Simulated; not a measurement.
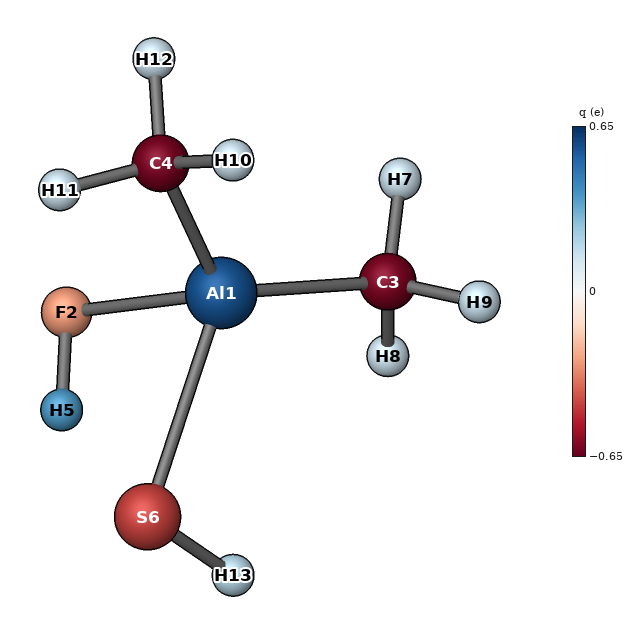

Atoms are coloured by their Mulliken charges. The computed structure is the end point of a PBE0-D4/def2-TZVP optimisation. Properties computed with RKS PBE0-D4/def2-TZVP.

Give the Mulliken charges atom by atom.

```tsv
atom	value (e)
Al1	0.56
F2	−0.28
C3	−0.61
C4	−0.62
H5	0.37
S6	−0.44
H7	0.14
H8	0.14
H9	0.14
H10	0.14
H11	0.14
H12	0.14
H13	0.18
```

Mulliken values depend strongly on the basis set and can even reverse the polarity of a bond.

Timing: the PBE0-D4/def2-TZVP run behind this (13 atoms in its input) took 38 s of wall time on 8 threads of Arm Neoverse V1. The host was shared, so the time is rough. The program was a development build.
